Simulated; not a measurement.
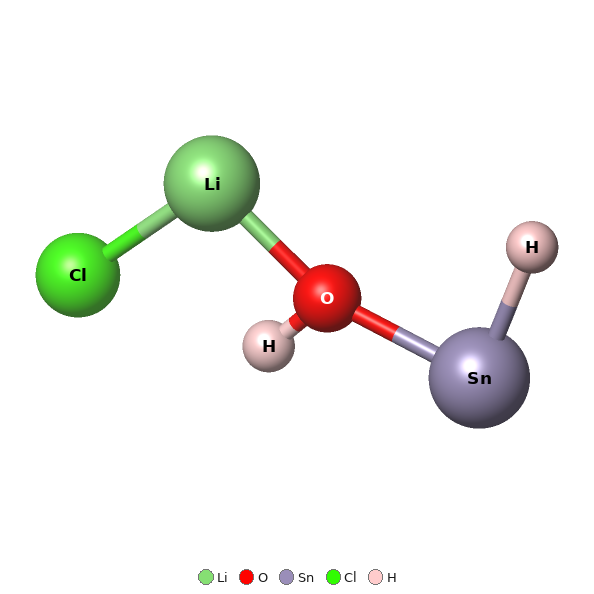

The picture shows a molecular structure as a ball-and-stick model.

**Give the formula.**

ClH₂LiOSn, 6 atoms: 1 chlorine, 2 hydrogen, 1 lithium, 1 oxygen and 1 tin.

**Count the bonded pairs by element.**

1 Li–O, 1 O–Sn, 1 Cl–Li, 1 O–H, 1 Sn–H. Sticks follow a distance rule.

The parts below concern this one geometry. Atoms keep their numbers from picture to picture. The geometry was computed by an optimisation with PBE0-D4/def2-TZVP. No frequency run is at hand to confirm it as a minimum.

**Shape**

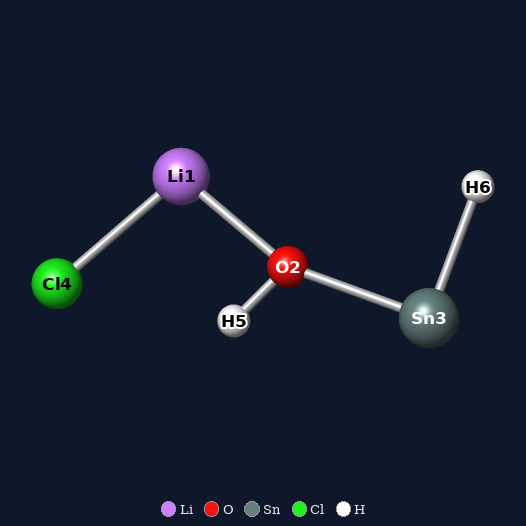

Numbered structure. No frequency run is at hand to confirm it as a minimum.

Give the bond lengths.

| bond | length (Å) |
| --- | --- |
| Li1–O2 | 1.867 |
| Li1–Cl4 | 2.094 |
| O2–Sn3 | 2.007 |
| O2–H5 | 0.976 |
| Sn3–H6 | 1.779 |

**Charges**

The questions are on Mulliken charges. No frequency run is at hand to confirm it as a minimum. Properties computed with RKS PBE0-D4/def2-TZVP, core potentials on Sn.

**Which atom carries the highest charge (most positive or least negative)?**

Li1 (0.73 e).

**And the lowest?**

O2 (−0.81 e).

Give the Mulliken charges atom by atom.

| atom | value (e) |
| --- | --- |
| Li1 | 0.73 |
| O2 | −0.81 |
| Sn3 | 0.58 |
| Cl4 | −0.74 |
| H5 | 0.36 |
| H6 | −0.11 |

**Dipole moment**

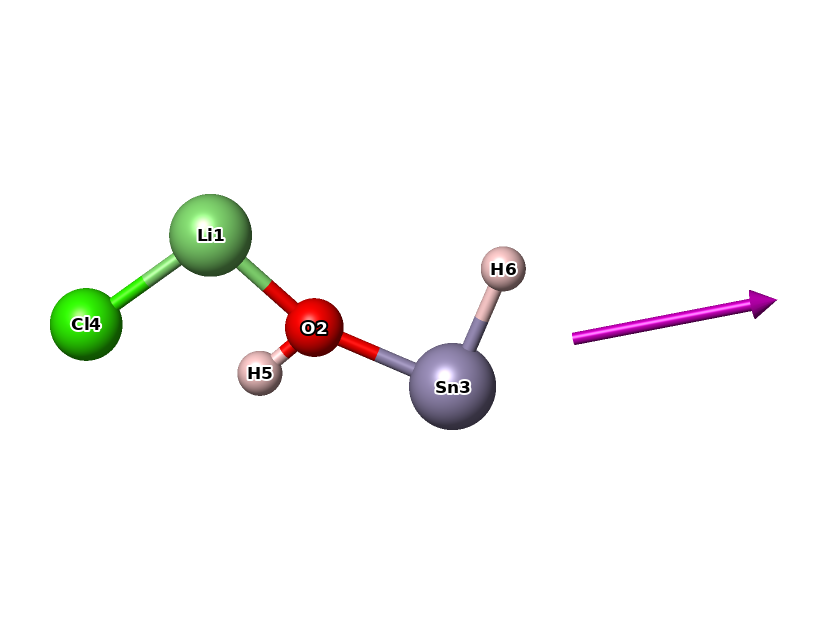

The arrow beside the molecule shows the direction of the dipole moment, from the negative to the positive end (its length means nothing). No frequency run is at hand to confirm it as a minimum. Properties computed with RKS PBE0-D4/def2-TZVP, core potentials on Sn.

**Estimate the dipole moment.**

7.28 D; it points from the side of Cl4 to the side of H6 (the outermost atoms at the two ends).

**Electronic properties**

No frequency run is at hand to confirm it as a minimum. Properties computed with RKS PBE0-D4/def2-TZVPP, core potentials on Sn.

Predict the main results.

- HOMO energy (Kohn–Sham orbital): −6.78 eV
- LUMO energy (Kohn–Sham orbital): −3.16 eV
- HOMO–LUMO gap: 3.61 eV

Mulliken values depend strongly on the basis set and can even reverse the polarity of a bond.

Wall-clock times with 6 atoms in the input: PBE0-D4/def2-TZVPP, 2.9 s; PBE0-D4/def2-TZVP, 35 s. They ran on 2 threads of Arm Neoverse V1. Launch command: `dft run in.yaml --threads 2 --pin off --events-out ev --progress --plain --max-ram 4352MiB`. Each time covers all that its run computed. The hosts were shared with other jobs. The program was a development build.
